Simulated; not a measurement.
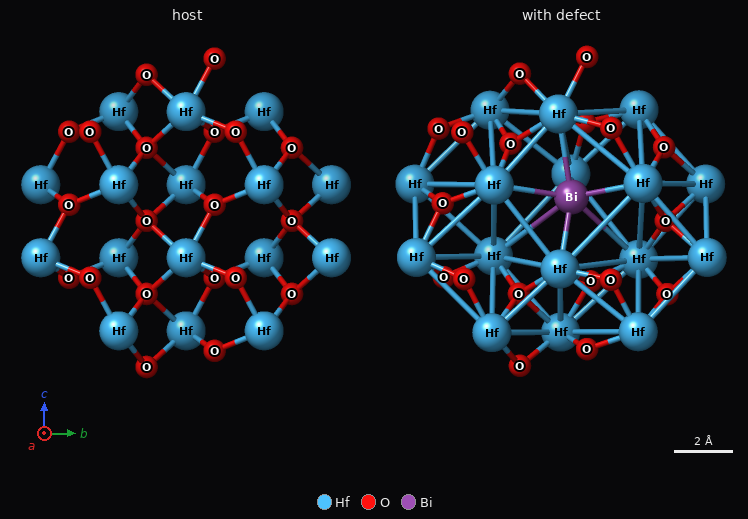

Left: perfect HfO₂. Right: the same region with a pair of point defects, after relaxing the atoms in a supercell of 96 sites. A ball-and-stick model of the atoms within 6.0 Å of one point, in a slice 4.2 Å thick across the line of sight, seen along the a axis.

These are results of an electronic-structure code, DFT, PBEsol, PAW, plane waves, not measurements. (plane-wave cutoff 420 eV; k-point mesh 1 × 1 × 1; mesh shifted by (0.25, 0.25, 0.25); collinear spin) Fermi-Dirac smearing of 0.01 eV. The axes drawn are those of the host's conventional cell.

Q: Which defect is it?

A: An oxygen atom is replaced by bismuth and an oxygen atom is taken out (a vacancy), the two sites 2.5 Å apart.

The charge state of the cell is 0.

Q: What does the relaxation do around it?

A: In the host the O atom has 3 Hf at 2.04 to 2.14 Å; the Bi atom ends with 5 Hf at 2.64 to 2.96 Å, 8 O at 2.76 to 3.16 Å. Around the empty O site the host had 4 Hf at 2.13 to 2.22 Å, 3 O at 2.51 to 2.53 Å; after relaxation the nearest atoms are 1 Bi at 2.01 Å, 2 Hf at 2.05 to 2.18 Å. Of the host's atoms, a hafnium atom moves furthest from its site, by 1.07 Å. The Bi atom itself moves 0.67 Å from where it was put. The cell's net moment is 1.00 μB.

Timing: the PBEsol relaxation behind this (95 atoms in its input) took 22 s of wall time on one NVIDIA GB200 GPU, with 8 threads of Arm Neoverse V2. Launch command: `dft run in.yaml --threads 8 --pin off --max-ram 118750MiB --runs-dir r --events-out ev --progress --plain --backend cuda --devices 0, --max-vram 170GiB`. The machine was shared with other jobs. The program was a development build.
